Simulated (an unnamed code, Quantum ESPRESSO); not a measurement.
# Band line-up of the BeTe/GaP(110) superlattice, 5 + 5 layers, a = 5.473 Å, part 4 of 7

How do the band edges meet in the BeTe/GaP(110) superlattice, 5 + 5 layers, a = 5.473 Å?

Quantum ESPRESSO 7.5; plane-wave DFT, LDA, GBRV ultrasoft pseudopotentials; cross-check by the unnamed code with PAW datasets.

So far. Step 3 (SCF with pw.x of bulk BeTe): The run needed 7 iterations to bring the estimated error under 1e-07 Ry.

### 8. Band structure of bulk GaP

Contents of b.bands.in:

```
&control
  prefix = 'b.bands'
  outdir = './out'
  pseudo_dir = './pseudo'
  calculation = 'bands'
/
&system
  ibrav = 0
  nat = 4
  ntyp = 2
  ecutwfc = 40
  ecutrho = 200
  occupations = 'smearing'
  smearing = 'fd'
  degauss = 0.002
  nbnd = 32
/
&electrons
  conv_thr = 1e-07
  mixing_beta = 0.5
  electron_maxstep = 120
/
ATOMIC_SPECIES
  Ga  69.7230  ga_lda_v1.4.uspp.F.UPF
  P   30.9738  p_lda_v1.5.uspp.F.UPF
CELL_PARAMETERS angstrom
  5.47300000000000 0.00000000000000 0.00000000000000
  0.00000000000000 3.86999541343397 0.00000000000000
  0.00000000000000 0.00000000000000 3.86999541343397
ATOMIC_POSITIONS crystal
  Ga  0.000000000000 0.000000000000 0.000000000000
  P   0.250000000000 0.500000000000 0.000000000000
  Ga  0.500000000000 0.500000000000 0.500000000000
  P   0.750000000000 0.000000000000 0.500000000000
K_POINTS crystal_b
6
  0.0000000000 0.0000000000 0.0000000000 20
  1.0000000000 0.0000000000 0.0000000000 1
  0.0000000000 0.0000000000 0.0000000000 20
  0.5000000000 0.0000000000 0.5000000000 1
  0.0000000000 0.0000000000 0.0000000000 20
  0.0000000000 0.5000000000 0.5000000000 1
```

Started as:

```bash
cp -r out/b.save out/b.bands.save
cp out/b.xml out/b.bands.xml
OMP_NUM_THREADS=1 mpirun -n 4 pw.x -nk 4 -in b.bands.in > b.bands.out
```

The program printed:

```text
[banner, memory and clock lines left out]
Program PWSCF v.7.5 starts

          URL

     Atomic positions and unit cell read from directory:
     ./out/b.bands.save/

     Found identity + ( -0.5000 -0.5000 -0.5000) symmetry
     This is a supercell, fractional translations are disabled
     Message from routine setup:
     using ibrav=0 with symmetry is DISCOURAGED, use correct ibrav instead

     G-vector sticks info

     bravais-lattice index     =            0
     lattice parameter (alat)  =      10.3425  a.u.
     unit-cell volume          =     553.1500 (a.u.)^3
     number of atoms/cell      =            4
     number of atomic types    =            2
     number of electrons       =        48.00
     number of Kohn-Sham states=           32
     kinetic-energy cutoff     =      40.0000  Ry
     charge density cutoff     =     200.0000  Ry
     Exchange-correlation=  SLA  PZ   NOGX NOGC
                           (   1   1   0   0   0   0   0)

     celldm(1)=  10.342471  celldm(2)=   0.000000  celldm(3)=   0.000000
     celldm(4)=   0.000000  celldm(5)=   0.000000  celldm(6)=   0.000000

     crystal axes: (cart. coord. in units of alat)
               a(1) = (   1.000000   0.000000   0.000000 )
               a(2) = (   0.000000   0.707107   0.000000 )
               a(3) = (   0.000000   0.000000   0.707107 )

     reciprocal axes: (cart. coord. in units 2 pi/alat)
               b(1) = (  1.000000  0.000000  0.000000 )
               b(2) = (  0.000000  1.414214  0.000000 )
               b(3) = (  0.000000  0.000000  1.414214 )

     PseudoPot. # 1 for Ga read from file:
     ./pseudo/ga_lda_v1.4.uspp.F.UPF
     Pseudo is Ultrasoft + core correction, Zval = 19.0
     Generated by new atomic code, or converted to UPF format
     Using radial grid of  871 points,  6 beta functions with:
                l(1) =   0
                l(2) =   0
                l(3) =   1
                l(4) =   1
                l(5) =   2
                l(6) =   2
     Q(r) pseudized with  8 coefficients,  rinner =    1.250   1.250   1.250
                                                       1.250   1.250

     PseudoPot. # 2 for P  read from file:
     ./pseudo/p_lda_v1.5.uspp.F.UPF
     Pseudo is Ultrasoft + core correction, Zval =  5.0
     Generated by new atomic code, or converted to UPF format
     Using radial grid of  903 points,  6 beta functions with:
                l(1) =   0
                l(2) =   0
                l(3) =   1
                l(4) =   1
                l(5) =   2
                l(6) =   2
     Q(r) pseudized with  8 coefficients,  rinner =    1.300   1.300   1.300
                                                       1.300   1.300

     atomic species   valence    mass     pseudopotential
     Ga               19.00    69.72300     Ga( 1.00)
     P                 5.00    30.97380     P ( 1.00)

      8 Sym. Ops. (no inversion) found

   Cartesian axes

     site n.     atom                  positions (alat units)
         1        Ga     tau(   1) = (   0.0000000   0.0000000   0.0000000  )
         2        P      tau(   2) = (   0.2500000   0.3535534   0.0000000  )
         3        Ga     tau(   3) = (   0.5000000   0.3535534   0.3535534  )
         4        P      tau(   4) = (   0.7500000   0.0000000   0.3535534  )

     number of k points=    63  Fermi-Dirac smearing, width (Ry)=  0.0020
                       cart. coord. in units 2pi/alat
        k(    1) = (   0.0000000   0.0000000   0.0000000), wk =   0.0317460
        k(    2) = (   0.0500000   0.0000000   0.0000000), wk =   0.0317460
        k(    3) = (   0.1000000   0.0000000   0.0000000), wk =   0.0317460
        k(    4) = (   0.1500000   0.0000000   0.0000000), wk =   0.0317460
        k(    5) = (   0.2000000   0.0000000   0.0000000), wk =   0.0317460
        k(    6) = (   0.2500000   0.0000000   0.0000000), wk =   0.0317460
        k(    7) = (   0.3000000   0.0000000   0.0000000), wk =   0.0317460
        k(    8) = (   0.3500000   0.0000000   0.0000000), wk =   0.0317460
        k(    9) = (   0.4000000   0.0000000   0.0000000), wk =   0.0317460
        k(   10) = (   0.4500000   0.0000000   0.0000000), wk =   0.0317460
        k(   11) = (   0.5000000   0.0000000   0.0000000), wk =   0.0317460
        k(   12) = (   0.5500000   0.0000000   0.0000000), wk =   0.0317460
        k(   13) = (   0.6000000   0.0000000   0.0000000), wk =   0.0317460
        k(   14) = (   0.6500000   0.0000000   0.0000000), wk =   0.0317460
        k(   15) = (   0.7000000   0.0000000   0.0000000), wk =   0.0317460
        k(   16) = (   0.7500000   0.0000000   0.0000000), wk =   0.0317460
        k(   17) = (   0.8000000   0.0000000   0.0000000), wk =   0.0317460
        k(   18) = (   0.8500000   0.0000000   0.0000000), wk =   0.0317460
        k(   19) = (   0.9000000   0.0000000   0.0000000), wk =   0.0317460
        k(   20) = (   0.9500000   0.0000000   0.0000000), wk =   0.0317460
        k(   21) = (   1.0000000   0.0000000   0.0000000), wk =   0.0317460
        k(   22) = (   0.0000000   0.0000000   0.0000000), wk =   0.0317460
        k(   23) = (   0.0250000   0.0000000   0.0353553), wk =   0.0317460
        k(   24) = (   0.0500000   0.0000000   0.0707107), wk =   0.0317460
        k(   25) = (   0.0750000   0.0000000   0.1060660), wk =   0.0317460
        k(   26) = (   0.1000000   0.0000000   0.1414214), wk =   0.0317460
        k(   27) = (   0.1250000   0.0000000   0.1767767), wk =   0.0317460
        k(   28) = (   0.1500000   0.0000000   0.2121320), wk =   0.0317460
        k(   29) = (   0.1750000   0.0000000   0.2474874), wk =   0.0317460
        k(   30) = (   0.2000000   0.0000000   0.2828427), wk =   0.0317460
        k(   31) = (   0.2250000   0.0000000   0.3181981), wk =   0.0317460
        k(   32) = (   0.2500000   0.0000000   0.3535534), wk =   0.0317460
        k(   33) = (   0.2750000   0.0000000   0.3889087), wk =   0.0317460
        k(   34) = (   0.3000000   0.0000000   0.4242641), wk =   0.0317460
        k(   35) = (   0.3250000   0.0000000   0.4596194), wk =   0.0317460
        k(   36) = (   0.3500000   0.0000000   0.4949747), wk =   0.0317460
        k(   37) = (   0.3750000   0.0000000   0.5303301), wk =   0.0317460
        k(   38) = (   0.4000000   0.0000000   0.5656854), wk =   0.0317460
        k(   39) = (   0.4250000   0.0000000   0.6010408), wk =   0.0317460
        k(   40) = (   0.4500000   0.0000000   0.6363961), wk =   0.0317460
        k(   41) = (   0.4750000   0.0000000   0.6717514), wk =   0.0317460
        k(   42) = (   0.5000000   0.0000000   0.7071068), wk =   0.0317460
        k(   43) = (   0.0000000   0.0000000   0.0000000), wk =   0.0317460
[...]
8.7804   8.8394  11.9212  11.9488  11.9489  11.9739  15.3354  15.3632

          k = 0.5000 0.0000 0.7071 (  2340 PWs)   bands (ev):

   -86.3583 -86.3583 -86.3582 -86.3582 -86.3580 -86.3580  -7.3461  -7.3461
    -7.2464  -7.2464  -7.2464  -7.2463  -7.1665  -7.1664  -7.1663  -7.1663
    -3.0662  -3.0662   0.6690   0.6690   6.2049   6.2049   6.2051   6.2051
     8.7752   8.7752  11.9453  11.9453  11.9454  11.9454  15.3386  15.3386

          k = 0.0000 0.0000 0.0000 (  2405 PWs)   bands (ev):

   -86.3593 -86.3592 -86.3592 -86.3582 -86.3582 -86.3579  -7.3811  -7.2705
    -7.2705  -7.2704  -7.2080  -7.2074  -7.2074  -7.1736  -7.1734  -7.1524
    -5.1166  -2.1618   0.5187   4.6514   4.6514   7.3164   7.3167   7.3167
     8.8167   8.8396   9.0036  11.1073  11.1073  11.1073  15.7429  17.0308

          k = 0.0000 0.0354 0.0354 (  2403 PWs)   bands (ev):

   -86.3593 -86.3591 -86.3590 -86.3583 -86.3582 -86.3580  -7.3807  -7.2714
    -7.2701  -7.2700  -7.2089  -7.2080  -7.2063  -7.1736  -7.1734  -7.1526
    -5.1058  -2.1597   0.5230   4.6247   4.6282   7.1911   7.2835   7.2838
     8.8909   8.9386   9.0554  11.0735  11.1517  11.1517  15.8019  16.9088

          k = 0.0000 0.0707 0.0707 (  2387 PWs)   bands (ev):

   -86.3590 -86.3589 -86.3586 -86.3585 -86.3583 -86.3580  -7.3796  -7.2741
    -7.2689  -7.2688  -7.2099  -7.2097  -7.2046  -7.1740  -7.1730  -7.1533
    -5.0735  -2.1534   0.5356   4.5495   4.5630   6.8926   7.1898   7.1901
     9.0408   9.2063   9.2241  10.9785  11.2803  11.2803  15.9719  16.5971

          k = 0.0000 0.1061 0.1061 (  2377 PWs)   bands (ev):

   -86.3589 -86.3587 -86.3585 -86.3584 -86.3583 -86.3580  -7.3777  -7.2785
    -7.2671  -7.2670  -7.2124  -7.2106  -7.2026  -7.1748  -7.1723  -7.1543
    -5.0199  -2.1436   0.5557   4.4379   4.4669   6.5193   7.0470   7.0473
     9.2778   9.4444   9.5669  10.8402  11.4809  11.4809  16.1373  16.2912

          k = 0.0000 0.1414 0.1414 (  2381 PWs)   bands (ev):

   -86.3589 -86.3587 -86.3585 -86.3585 -86.3583 -86.3581  -7.3752  -7.2843
    -7.2646  -7.2645  -7.2159  -7.2112  -7.2003  -7.1759  -7.1715  -7.1557
    -4.9453  -2.1312   0.5818   4.3051   4.3538   6.1152   6.8696   6.8699
     9.5881   9.7546   9.8993  10.6908  11.7391  11.7391  15.7330  16.1532

          k = 0.0000 0.1768 0.1768 (  2371 PWs)   bands (ev):

   -86.3588 -86.3587 -86.3584 -86.3583 -86.3583 -86.3580  -7.3723  -7.2912
    -7.2616  -7.2614  -7.2198  -7.2116  -7.1978  -7.1773  -7.1704  -7.1574
    -4.8501  -2.1172   0.6118   4.1659   4.2369   5.6977   6.6707   6.6710
     9.9574  10.1154  10.1221  10.6202  12.0416  12.0417  15.3204  15.6137

          k = 0.0000 0.2121 0.2121 (  2369 PWs)   bands (ev):

   -86.3587 -86.3586 -86.3584 -86.3583 -86.3582 -86.3581  -7.3693  -7.2990
    -7.2579  -7.2578  -7.2239  -7.2119  -7.1953  -7.1791  -7.1691  -7.1593
    -4.7350  -2.1032   0.6431   4.0335   4.1274   5.2746   6.4608   6.4611
    10.0714  10.3725  10.5328  10.7550  12.3778  12.3778  14.9714  15.0614

          k = 0.0000 0.2475 0.2475 (  2369 PWs)   bands (ev):

   -86.3587 -86.3586 -86.3584 -86.3583 -86.3582 -86.3581  -7.3664  -7.3073
    -7.2538  -7.2537  -7.2278  -7.2122  -7.1928  -7.1812  -7.1677  -7.1613
    -4.6005  -2.0903   0.6725   3.9186   4.0339   4.8497   6.2480   6.2482
     9.9049  10.8195  10.9324  10.9722  12.7395  12.7396  14.5114  14.5159

          k = 0.0000 0.2828 0.2828 (  2367 PWs)   bands (ev):

   -86.3587 -86.3585 -86.3583 -86.3583 -86.3582 -86.3582  -7.3640  -7.3160
    -7.2493  -7.2492  -7.2309  -7.2123  -7.1907  -7.1836  -7.1662  -7.1631
    -4.4474  -2.0801   0.6968   3.8299   3.9628   4.4251   6.0380   6.0382
     9.7185  11.0228  11.2777  11.4192  13.1209  13.1209  13.9498  13.9853

          k = 0.0000 0.3182 0.3182 (  2366 PWs)   bands (ev):

   -86.3587 -86.3585 -86.3583 -86.3583 -86.3582 -86.3582  -7.3624  -7.3247
    -7.2446  -7.2445  -7.2330  -7.2124  -7.1891  -7.1862  -7.1646  -7.1644
    -4.2766  -2.0734   0.7128   3.7739   3.9184   4.0025   5.8352   5.8355
     9.5366  10.9936  11.6955  11.8229  13.4669  13.5175  13.5176  13.5342

          k = 0.0000 0.3536 0.3536 (  2374 PWs)   bands (ev):

   -86.3588 -86.3586 -86.3584 -86.3583 -86.3583 -86.3582  -7.3619  -7.3332
    -7.2397  -7.2396  -7.2338  -7.2124  -7.1890  -7.1885  -7.1649  -7.1630
    -4.0891  -2.0711   0.7184   3.5834   3.7548   3.9034   5.6429   5.6432
     9.3677  10.8589  11.9014  12.0197  13.2391  13.3216  13.9262  13.9263

          k = 0.0000 0.3889 0.3889 (  2358 PWs)   bands (ev):

   -86.3586 -86.3584 -86.3583 -86.3583 -86.3582 -86.3582  -7.3624  -7.3414
    -7.2348  -7.2347  -7.2330  -7.2124  -7.1917  -7.1891  -7.1644  -7.1613
    -3.8864  -2.0734   0.7128   3.1694   3.7739   3.9185   5.4637   5.4639
     9.2160  10.6547  11.6956  11.8228  13.4668  13.5342  14.3445  14.3446

          k = 0.0000 0.4243 0.4243 (  2366 PWs)   bands (ev):

   -86.3586 -86.3584 -86.3584 -86.3584 -86.3582 -86.3581  -7.3641  -7.3491
    -7.2309  -7.2299  -7.2298  -7.2123  -7.1946  -7.1906  -7.1631  -7.1597
    -3.6701  -2.0801   0.6968   2.7626   3.8298   3.9628   5.2994   5.2996
     9.0844  10.4161  11.2778  11.4192  13.9497  13.9854  14.7704  14.7705

          k = 0.0000 0.4596 0.4596 (  2360 PWs)   bands (ev):

   -86.3586 -86.3585 -86.3583 -86.3583 -86.3582 -86.3581  -7.3665  -7.3562
    -7.2277  -7.2253  -7.2251  -7.2122  -7.1973  -7.1928  -7.1614  -7.1582
    -3.4428  -2.0904   0.6726   2.3657   3.9185   4.0339   5.1515   5.1517
     8.9746  10.1680  10.8196  10.9722  14.5115  14.5158  15.2019  15.2020

          k = 0.0000 0.4950 0.4950 (  2368 PWs)   bands (ev):

   -86.3586 -86.3585 -86.3584 -86.3584 -86.3583 -86.3581  -7.3694  -7.3626
    -7.2239  -7.2210  -7.2208  -7.2119  -7.1999  -7.1952  -7.1594  -7.1568
    -3.2077  -2.1032   0.6432   1.9824   4.0333   4.1274   5.0212   5.0215
     8.8880   9.9261  10.3726  10.5328  15.0615  15.1118  15.6366  15.6367

          k = 0.0000 0.5303 0.5303 (  2366 PWs)   bands (ev):

   -86.3587 -86.3586 -86.3585 -86.3583 -86.3582 -86.3579  -7.3724  -7.3681
    -7.2197  -7.2171  -7.2170  -7.2116  -7.2022  -7.1978  -7.1575  -7.1556
    -2.9697  -2.1173   0.6119   1.6180   4.1658   4.2369   4.9096   4.9098
     8.8255   9.7000   9.9575  10.1221  15.6138  15.7130  16.0709  16.0710

          k = 0.0000 0.5657 0.5657 (  2368 PWs)   bands (ev):

   -86.3587 -86.3586 -86.3585 -86.3583 -86.3582 -86.3579  -7.3753  -7.3728
    -7.2158  -7.2138  -7.2137  -7.2112  -7.2042  -7.2002  -7.1558  -7.1545
    -2.7363  -2.1312   0.5819   1.2804   4.3049   4.3538   4.8172   4.8175
     8.7879   9.4958   9.5882   9.7546  16.1533  16.2971  16.4987  16.4988

          k = 0.0000 0.6010 0.6010 (  2364 PWs)   bands (ev):

   -86.3587 -86.3585 -86.3585 -86.3584 -86.3582 -86.3579  -7.3778  -7.3765
    -7.2123  -7.2111  -7.2110  -7.2106  -7.2058  -7.2025  -7.1544  -7.1537
    -2.5190  -2.1437   0.5559   0.9815   4.4377   4.4669   4.7449   4.7451
     8.7752   9.2780   9.3173   9.4444  16.6633  16.8327  16.9082  16.9083

          k = 0.0000 0.6364 0.6364 (  2346 PWs)   bands (ev):

   -86.3585 -86.3585 -86.3583 -86.3582 -86.3581 -86.3578  -7.3797  -7.3790
    -7.2098  -7.2096  -7.2091  -7.2090  -7.2070  -7.2045  -7.1534  -7.1530
    -2.3350  -2.1535   0.5358   0.7390   4.5493   4.5630   4.6929   4.6931
     8.7866   9.0409   9.1679   9.2063  17.1214  17.2724  17.2752  17.2752

          k = 0.0000 0.6718 0.6718 (  2330 PWs)   bands (ev):

   -86.3584 -86.3583 -86.3583 -86.3582 -86.3578 -86.3578  -7.3808  -7.3807
    -7.2089  -7.2079  -7.2078  -7.2077  -7.2076  -7.2062  -7.1527  -7.1526
    -2.2079  -2.1597   0.5231   0.5766   4.6245   4.6282   4.6616   4.6618
     8.8168   8.8911   9.0544   9.0555  17.4886  17.5508  17.5509  17.5599

          k = 0.0000 0.7071 0.7071 (  2324 PWs)   bands (ev):

   -86.3583 -86.3583 -86.3582 -86.3582 -86.3578 -86.3578  -7.3812  -7.3812
    -7.2079  -7.2079  -7.2074  -7.2074  -7.2074  -7.2073  -7.1525  -7.1525
    -2.1619  -2.1619   0.5188   0.5189   4.6511   4.6511   4.6514   4.6514
     8.8397   8.8397   9.0036   9.0036  17.6584  17.6584  17.6584  17.6584

     XML data file, pseudopotentials, collected wavefunctions

```

Read from the output:

```
valence top, on the run's zero       : 7.317 eV
conduction bottom, on the run's zero : 8.775 eV
gap by band count                    : 1.458 eV
```

Band numbers count within the set of bands kept for display; the cell holds two formula units, so the X point along 001 folds onto the zone centre. The electronic bands at the labelled points (eV, zero at the Fermi level, which the smearing puts inside the gap; v1 is the highest filled band, c1 the lowest empty one):

```csv
point,v4,v3,v2,v1,c1,c2,c3,c4
L,-1.92,-1.92,-1.92,-1.92,0.65,0.65,3.82,3.82
Γ,-3.48,-0.81,-0.81,-0.81,0.69,0.71,0.88,2.98
X,-3.48,-3.48,-3.48,-3.48,0.71,0.71,0.88,0.88
```

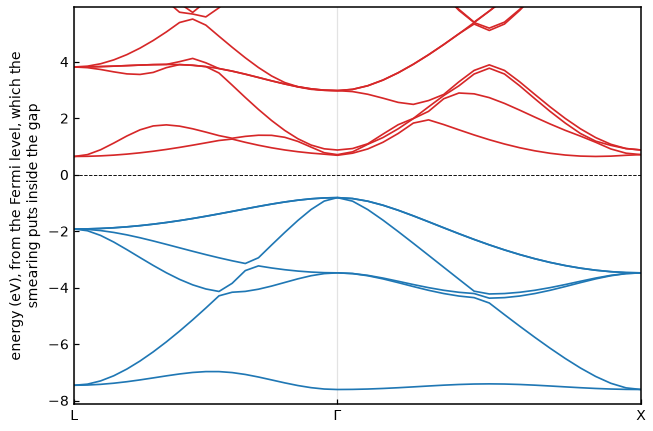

Electronic bands along the path; lines of filled and empty bands in two colours.

### 9. Potential by pp.x of bulk GaP

Contents of b.pot.in:

```
&inputpp
  prefix = 'b'
  outdir = './out'
  filplot = 'b.pot.dat'
  plot_num = 11
/
```

Started as:

```bash
OMP_NUM_THREADS=1 mpirun -n 4 pp.x -in b.pot.in > b.pot.out
```

### 10. Planar and running averages of bulk GaP

Contents of b.avg.in:

```
1
b.pot.dat
1.0
40
3
7.3132314349
```

Started as:

```bash
OMP_NUM_THREADS=1 average.x < b.avg.in > b.avg.out
```

This step gave:

* average.x's running mean over the crystal, on the run's own zero: 2.954 eV
* mean potential by an exact Fourier window over the crystal, on the run's own zero: 2.954 eV

[end of part 4 of 7]

[Logs are printed without paths, hosts, clocks, repeated set-up lines and the standing remarks that a program may print on its own settings, such as how far it seeks lower states.]

[Hosts, paths, dates, database ids (printed as entryN), source tags and the programs' standing remarks are cut or masked in the printed files.]

[Maps of the electrostatic potential energy from the unnamed code leave out the sawtooth potential of an applied field or a dipole correction, so their vacuum need not be flat; planar profiles and work functions include it.]
